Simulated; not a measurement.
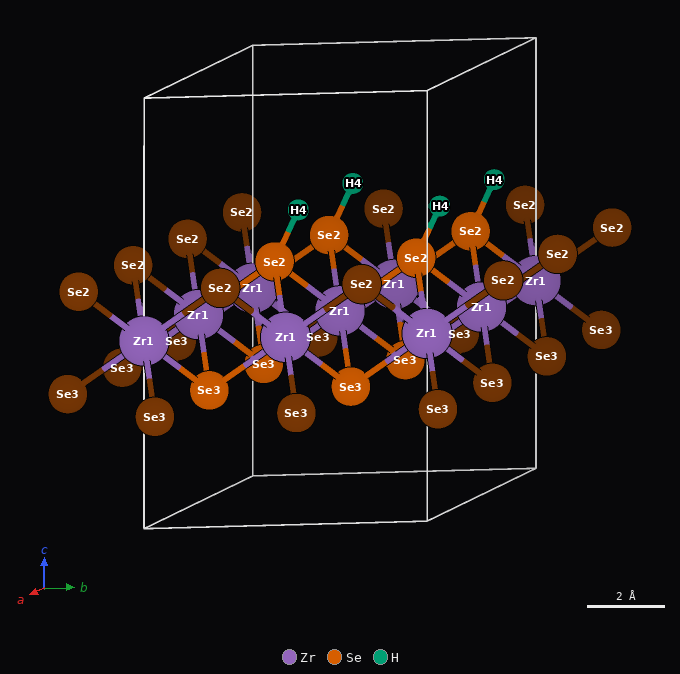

The input geometry (ball-and-stick view of the 2 × 2 repeat of the cell, with the vacuum cut short, seen slightly off an axis; neighbours outside the cell are drawn fainter; atoms are numbered from 1 in the order of the input). An atom can appear more than once, as a periodic image. Near neighbours in the periodic cell (some may lie outside the picture): Zr has 6 Se at 2.69 Å; Se has 1 H at 1.51 Å and 3 Zr at 2.69 Å; Se has 3 Zr at 2.69 Å; H has 1 Se at 1.51 Å.

**ZrHSe2: geometry relaxation (part 1 of 3)**

System: ZrHSe2 (slab, 4 atoms in the cell).
Method: DFT PBE+D3(BJ), scalar-relativistic, plane waves, PAW, PAW set soft_1, spin-polarised.

The input holds or restrains some coordinates. Forces given for the steps count only the free coordinates. Figures and captions count atoms from 1; the log counts them from 0 in places.

**Input file**
```yaml
crystal:
  lattice:
    - [3.7546337894, 0.0, 0.0]
    - [-1.8773168947, 3.2516082435, 0.0]
    - [0.0, 0.0, 18.6876059009]
  atoms:
    - { symbol: Zr, position: [0.0, 0.0, 0.2993322409] }
    - { symbol: Se, position: [0.3333333333, 0.6666666667, 0.3846188719] }
    - { symbol: Se, position: [0.6666666667, 0.3333333333, 0.2140456098] }
    - { symbol: H, position: [0.3333333333, 0.8333333333, 0.4579019481], spin: 1.0 }
basis:
  ecutwfc: 420
kpoints:
  mp_grid: { grid: [9, 9, 1] }
hamiltonian:
  xc: pbe
  pseudopotentials: { kind: paw, paw: { folder: soft_1 } }
  dispersion: d3bj
scf:
  occupations: { method: gaussian, width: 0.05 }
output:
  forces: true
  eigenvalues: true
  populations: true
magnetization:
  spin_polarized: true
relax:
  adjacent_minimum: "off"
  f_tol: 0.025
  max_steps: 16
  constraints: [{ sites: [0, 1, 2] }, { sites: [3], fix: xy }]
efield:
  axis: 3
  dipole_correction: true
  ramp_width: 0.04
```

Run on 1 thread of Arm Neoverse V1, 24 GiB of memory available, shared host.

Launched with:
```bash
dft run input.yaml --threads 1 --pin off --max-ram 3072MiB --backend cpu --events-out ev --progress --plain --runs-dir out
```

**The program's output**
```
Engine: dft, aarch64-unknown-linux-gnu
Pseudopotentials: kind: paw
Pseudopotential: Zr, paw, valence charge 12, recommended cutoff 420 eV (normal), [file]
Pseudopotential: Se, paw, valence charge 16, recommended cutoff 420 eV (normal), [file]
Pseudopotential: H, paw, valence charge 1, recommended cutoff 420 eV (normal), [file]
Functional definition: PBE
  parameter kappa = 0.804
  parameter beta = 0.06672455060314922
  exchange = pbe_x(kappa = kappa, mu = beta*pi^2/3)
  correlation = pbe_c(beta = beta)
Crystal: 4 atoms, lattice volume = 228.149 Å³
Basis set: ecut = 420 eV, 4515 PW (Γ), exchange–correlation on 54×54×250 points (8 copies of the dense FFT grid, shifted against one another)
Bands: 28, of which v1, the nominal top of the filled ones, is band 23 counted from 1 (22 counted from 0)
Symmetry: 1 space group operations
k-points: 41 of 81 (time reversal used)
Non-local potential: Zr, projectors of the file, l = 0: 3, l = 1: 2, l = 2: 2, l = 3: 1
Non-local potential: Se, projectors of the file, l = 0: 2, l = 1: 2, l = 2: 3, l = 3: 1
Non-local potential: H, projectors of the file, l = 0: 2, l = 1: 1
PAW form: soft (Blöchl's): semilocal exchange-correlation on the pseudo side does not see the compensation charge
PAW one-centre angular grid: Zr, 590 points (default); XC on 64 Gauss nodes
PAW one-centre angular grid: Se, 590 points (default); XC on 64 Gauss nodes
PAW one-centre angular grid: H, 110 points (default); XC on 64 Gauss nodes
Initial density: superposition of atomic densities (neutral atoms: chi_scale 0, normalization atom)
Starting moments: Σ|m| = 1 μB on 1 of 4 sites
Initial wavefunctions: pseudopotential atomic-orbital guess
Functional: x = pbe(κ = 0.804, μ = 0.2195149727645171), c = pbe(β = 0.06672455060314922)
SCF iter   1: F=—  HF=-15141.438571 eV  |F-HF|=—  |Δ(HF+E_count)|=         —  Δρ=1.46e-2 (↑1.41e-2 ↓1.46e-2)  dr2=2.83e0  dr2_m=2.15e-1  M=0.269 μB ∫|m|=0.449 μB  β_m=0.30  ethr=3.10e-3  p=0.000 e·Å  D=1.70e-5 V/Å  ΔV_dip=-0.00 eV  dr2_dipole=5.41e-1  V_vac-E_F(+/−)=5.76/5.76 eV  ⟨swp⟩=8.9  Hψ=11196  notcnv=0
efield: sawtooth ramp at fractional position 0.8160 (placed from the atoms, in the widest stretch of the axis that holds none; the zero of the levels goes with the place), width 0.0400; the density the first Hamiltonian is built on has a dipole p = 0.000 e·Å; the dipole correction subtracts the counter field D = 1.70e-5 V/Å, which shifts the + side's vacuum level by -0.00 eV against the − side's; the planar-averaged density in the ramp window peaks in size at 7.0e-6 e/Å³
preconditioner: auto → LDOS  [metal: Δε(μ)=0.019 eV  Ē_g=8.833 eV  σ=0.050 eV  W_gap=0.21  n_scr=42 (ndim 8)  ℏωp=10.1 eV  f_vac=0.615  D(μ)=2.59/eV (n_scr^D=8)]
spin=Collinear: LDOS preconditioning applied to the charge; magnetization (m = ρ↑ − ρ↓) channel mixes plain (no charge-response kernel on spin).
SCF iter   2: F=—  HF=-15141.387251 eV  |F-HF|=—  |Δ(HF+E_count)|=   5.13e-2  Δρ=1.16e-2 (↑1.02e-2 ↓1.16e-2)  dr2=1.38e0  dr2_m=1.42e-1  M=0.253 μB ∫|m|=0.382 μB  β_m=0.30  ethr=3.10e-3  p=0.022 e·Å  D=1.76e-2 V/Å  ΔV_dip=-0.33 eV  dr2_dipole=3.35e-1  V_vac-E_F(+/−)=5.07/5.40 eV  ⟨swp⟩=2.5  Hψ=3698  notcnv=0  defer=90  κ⁻¹=1.0e0(r=1)
SCF iter   3: F=—  HF=-15141.277041 eV  |F-HF|=—  |Δ(HF+E_count)|=   1.10e-1  Δρ=7.23e-3 (↑6.70e-3 ↓7.23e-3)  dr2=1.92e-1  dr2_m=8.56e-2  M=0.291 μB ∫|m|=0.379 μB  β_m=0.30  ethr=3.07e-3  p=0.082 e·Å  D=6.54e-2 V/Å  ΔV_dip=-1.22 eV  dr2_dipole=6.29e-2  V_vac-E_F(+/−)=3.60/4.82 eV  ⟨swp⟩=3.4  Hψ=3597  notcnv=0  defer=91  κ⁻¹=1.1e-2(r=2)
SCF iter   4: F=—  HF=-15141.329009 eV  |F-HF|=—  |Δ(HF+E_count)|=   5.20e-2  Δρ=5.19e-3 (↑5.19e-3 ↓5.06e-3)  dr2=2.07e-2  dr2_m=5.14e-2  M=0.300 μB ∫|m|=0.364 μB  β_m=0.30  ethr=4.27e-4  p=0.130 e·Å  D=1.03e-1 V/Å  ΔV_dip=-1.93 eV  dr2_dipole=2.16e-3  V_vac-E_F(+/−)=2.90/4.84 eV  ⟨swp⟩=3.0  Hψ=4030  notcnv=0  defer=94  κ⁻¹=3.0e-3(r=3)
SCF iter   5: F=—  HF=-15141.369532 eV  |F-HF|=—  |Δ(HF+E_count)|=   4.05e-2  Δρ=4.02e-3 (↑3.95e-3 ↓4.02e-3)  dr2=7.10e-3  dr2_m=3.18e-2  M=0.283 μB ∫|m|=0.336 μB  β_m=0.30  ethr=4.59e-5  p=0.137 e·Å  D=1.09e-1 V/Å  ΔV_dip=-2.04 eV  dr2_dipole=4.62e-4  V_vac-E_F(+/−)=2.87/4.91 eV  ⟨swp⟩=2.2  Hψ=3244  notcnv=0  defer=93  κ⁻¹=8.9e-4(r=4)
SCF iter   6: F=—  HF=-15141.394340 eV  |F-HF|=—  |Δ(HF+E_count)|=   2.48e-2  Δρ=3.16e-3 (↑3.00e-3 ↓3.16e-3)  dr2=5.61e-4  dr2_m=1.97e-2  M=0.267 μB ∫|m|=0.311 μB  β_m=0.30  ethr=1.58e-5  p=0.144 e·Å  D=1.14e-1 V/Å  ΔV_dip=-2.13 eV  dr2_dipole=2.62e-5  V_vac-E_F(+/−)=2.85/4.98 eV  ⟨swp⟩=2.1  Hψ=3323  notcnv=0  defer=93  κ⁻¹=1.9e-5(r=5)
SCF iter   7: F=—  HF=-15141.409277 eV  |F-HF|=—  |Δ(HF+E_count)|=   1.49e-2  Δρ=2.53e-3 (↑2.36e-3 ↓2.53e-3)  dr2=2.94e-4  dr2_m=1.24e-2  M=0.251 μB ∫|m|=0.288 μB  β_m=1.06  ethr=1.25e-6  p=0.143 e·Å  D=1.13e-1 V/Å  ΔV_dip=-2.12 eV  dr2_dipole=6.12e-6  V_vac-E_F(+/−)=2.88/5.00 eV  ⟨swp⟩=3.0  Hψ=3552  notcnv=0  defer=90
Mixer restart at iter 7: flushing history
spin-set hold released at iteration 7 (site moments contracting): the magnetisation degrees of freedom join the quasi-Newton model from the next iteration; the mixer history was flushed
SCF iter   8: F=—  HF=-15141.431454 eV  |F-HF|=—  |Δ(HF+E_count)|=   2.22e-2  Δρ=8.55e-4 (↑7.02e-4 ↓8.55e-4)  dr2=6.02e-4  dr2_m=1.20e-3  M=0.200 μB ∫|m|=0.220 μB  β_m=0.36  ethr=6.53e-7  p=0.143 e·Å  D=1.13e-1 V/Å  ΔV_dip=-2.12 eV  dr2_dipole=7.08e-5  V_vac-E_F(+/−)=2.87/4.99 eV  ⟨swp⟩=3.8  Hψ=4224  notcnv=0  defer=90
density mixer auto → msr1: a metal under ldos (density of states about μ 0.88 of a free-electron gas's, 42 screened modes)
SCF iter   9: F=—  HF=-15141.434382 eV  |F-HF|=—  |Δ(HF+E_count)|=   2.93e-3  Δρ=4.39e-4 (↑3.79e-4 ↓4.39e-4)  dr2=4.84e-4  dr2_m=3.00e-4  M=0.171 μB ∫|m|=0.184 μB  β_m=0.68  ethr=6.53e-7  p=0.143 e·Å  D=1.14e-1 V/Å  ΔV_dip=-2.13 eV  dr2_dipole=8.71e-5  V_vac-E_F(+/−)=2.86/4.99 eV  ⟨swp⟩=3.0  Hψ=3592  notcnv=0  defer=91
SCF iter  10: F=—  HF=-15141.436199 eV  |F-HF|=—  |Δ(HF+E_count)|=   1.82e-3  Δρ=2.07e-4 (↑1.64e-4 ↓2.07e-4)  dr2=1.26e-4  dr2_m=6.69e-5  M=0.125 μB ∫|m|=0.132 μB  β_m=0.84  ethr=6.53e-7  p=0.145 e·Å  D=1.15e-1 V/Å  ΔV_dip=-2.15 eV  dr2_dipole=3.29e-5  V_vac-E_F(+/−)=2.85/4.99 eV  ⟨swp⟩=3.0  Hψ=4217  notcnv=0  defer=91
SCF iter  11: F=—  HF=-15141.436543 eV  |F-HF|=—  |Δ(HF+E_count)|=   3.44e-4  Δρ=1.29e-4 (↑1.15e-4 ↓1.29e-4)  dr2=2.88e-5  dr2_m=2.73e-5  M=0.089 μB ∫|m|=0.093 μB  β_m=0.90  ethr=2.81e-7  p=0.146 e·Å  D=1.15e-1 V/Å  ΔV_dip=-2.16 eV  dr2_dipole=4.52e-6  V_vac-E_F(+/−)=2.83/4.99 eV  ⟨swp⟩=2.5  Hψ=4118  notcnv=0  defer=91
SCF iter  12: F=—  HF=-15141.436712 eV  |F-HF|=—  |Δ(HF+E_count)|=   1.68e-4  Δρ=6.73e-5 (↑6.60e-5 ↓6.73e-5)  dr2=8.02e-6  dr2_m=8.18e-6  M=0.055 μB ∫|m|=0.058 μB  β_m=0.95  ethr=3.47e-8  p=0.146 e·Å  D=1.16e-1 V/Å  ΔV_dip=-2.17 eV  dr2_dipole=2.67e-8  V_vac-E_F(+/−)=2.83/4.99 eV  ⟨swp⟩=14.6  Hψ=13214  notcnv=0
SCF iter  13: F=—  HF=-15141.436757 eV  |F-HF|=—  |Δ(HF+E_count)|=   4.52e-5  Δρ=4.60e-5 (↑4.60e-5 ↓3.83e-5)  dr2=3.13e-6  dr2_m=3.34e-6  M=0.040 μB ∫|m|=0.042 μB  β_m=0.98  ethr=1.78e-8  p=0.146 e·Å  D=1.16e-1 V/Å  ΔV_dip=-2.17 eV  dr2_dipole=2.02e-7  V_vac-E_F(+/−)=2.82/4.99 eV  ⟨swp⟩=7.7  Hψ=10444  notcnv=0
SCF iter  14: F=—  HF=-15141.436788 eV  |F-HF|=—  |Δ(HF+E_count)|=   3.12e-5  Δρ=2.31e-5 (↑2.31e-5 ↓2.07e-5)  dr2=1.47e-6  dr2_m=8.73e-7  M=0.022 μB ∫|m|=0.023 μB  β_m=0.99  ethr=6.95e-9  p=0.146 e·Å  D=1.16e-1 V/Å  ΔV_dip=-2.17 eV  dr2_dipole=2.68e-7  V_vac-E_F(+/−)=2.82/4.99 eV  ⟨swp⟩=8.4  Hψ=10714  notcnv=0
SCF iter  15: F=—  HF=-15141.436797 eV  |F-HF|=—  |Δ(HF+E_count)|=   8.59e-6  Δρ=1.36e-5 (↑1.36e-5 ↓1.20e-5)  dr2=7.23e-7  dr2_m=2.81e-7  M=0.013 μB ∫|m|=0.014 μB  β_m=0.99  ethr=3.27e-9  p=0.146 e·Å  D=1.16e-1 V/Å  ΔV_dip=-2.17 eV  dr2_dipole=1.75e-7  V_vac-E_F(+/−)=2.82/4.99 eV  ⟨swp⟩=6.4  Hψ=10179  notcnv=0
SCF iter  16: F=—  HF=-15141.436801 eV  |F-HF|=—  |Δ(HF+E_count)|=   3.97e-6  Δρ=6.28e-6 (↑6.28e-6 ↓6.22e-6)  dr2=6.60e-7  dr2_m=3.43e-8  M=0.004 μB ∫|m|=0.004 μB  β_m=0.97  ethr=1.61e-9  p=0.146 e·Å  D=1.16e-1 V/Å  ΔV_dip=-2.17 eV  dr2_dipole=1.04e-7  V_vac-E_F(+/−)=2.82/4.99 eV  ⟨swp⟩=6.3  Hψ=10161  notcnv=0
SCF iter  17: F=—  HF=-15141.436801 eV  |F-HF|=—  |Δ(HF+E_count)|=   3.99e-7  Δρ=3.04e-6 (↑3.04e-6 ↓2.97e-6)  dr2=5.67e-8  dr2_m=8.20e-9  M=-0.000 μB ∫|m|=0.001 μB  β_m=0.95  ethr=1.47e-9  p=0.146 e·Å  D=1.16e-1 V/Å  ΔV_dip=-2.17 eV  dr2_dipole=7.14e-9  V_vac-E_F(+/−)=2.82/4.99 eV  ⟨swp⟩=6.1  Hψ=8477  notcnv=0
SCF iter  18: F=-15141.436801 eV  HF=-15141.436801 eV  |F-HF|=5.75e-9  |Δ(HF+E_count)|=   6.06e-8  Δρ=1.04e-6 (↑1.01e-6 ↓1.04e-6)  dr2=4.15e-9  dr2_m=1.50e-9  M=-0.000 μB ∫|m|=0.000 μB  ethr=1.26e-10  p=0.146 e·Å  D=1.16e-1 V/Å  ΔV_dip=-2.17 eV  dr2_dipole=6.02e-10  V_vac-E_F(+/−)=2.82/4.99 eV  ⟨swp⟩=4.0  Hψ=5517  notcnv=0
WARN: the starting moments were not kept: the SCF closed with an absolute magnetisation of 3.2e-4 μB, where they sum to 1 μB in size (1 site). That is at most 0.1 of that sum. Measured as dr2_m measures the in/out step, that magnetisation stands 1.0e-8 eV from none, at or under the dr2_threshold of 1.6e-5 eV: it is no larger than a step whose dr2_m would equal this threshold. The system may hold no moment; this SCF shows only that its start led to no more than that. To try another start: raise the starting moments (crystal.atoms[].spin, magnetization.per_species, magnetization.initial_magnetization, or on a non-collinear deck that types none of these the spinor_matrix: blocks that start its atoms; where the total moment is fixed, keep their sum and leave initial_magnetization as it is; typed ones take the place of any that the run laid by itself, positive ones on a crystal's lanthanoids without a Hubbard term where scf.initial_density.shell_occupations: [] is typed) or, if the notice of its spin-set hold's release reads "site moments contracting" or "site moments show no strong build", lengthen the hold (scf.mixing.spin_hold: { on: { confirm: 4 } }). Each may lead to a state that holds a moment. A second SCF, from the converged charge density, with the starting moments and any scf.initial_density.shell_occupations laid on it anew, would have followed, and was not run: the deck does not ask for one (magnetization.retry_lost_moments is false, the default). To let it run, set magnetization.retry_lost_moments: true and run the deck again, where that key's refused combinations let it; where memory then withholds it, that run's warning says so.
SCF 1 converged in 18 iterations: F = -15141.436801 eV  dr2 = 4.15e-9
  greatest PAW one-centre occupation: 1.000 electrons in one spin orbital (limit 2), on the Se atom at site 1 (counted from 0), in its partial waves of l = 2
relax step   1: F+E_penalty+E_count = -15141.43680131 eV  Δ(F+E_penalty+E_count) = +0.000e0 eV  max|allowed force component| = 1.313e-1 eV/Å  Δτ_max = 0.0000 Å  (18 SCF iters, dr2 threshold 1.56e-5 eV, accepted)
Initial density: handed on by an earlier stage of this run
Starting moments: Σ|m| = 1 μB on 1 of 4 sites; this step starts from the density that it was given
Initial wavefunctions: those handed on with the density
iter 1 solved again at ethr=3.78e-7 eV; its pass at ethr=3.10e-3 eV (dr2=1.70e-4 eV) is discarded
```
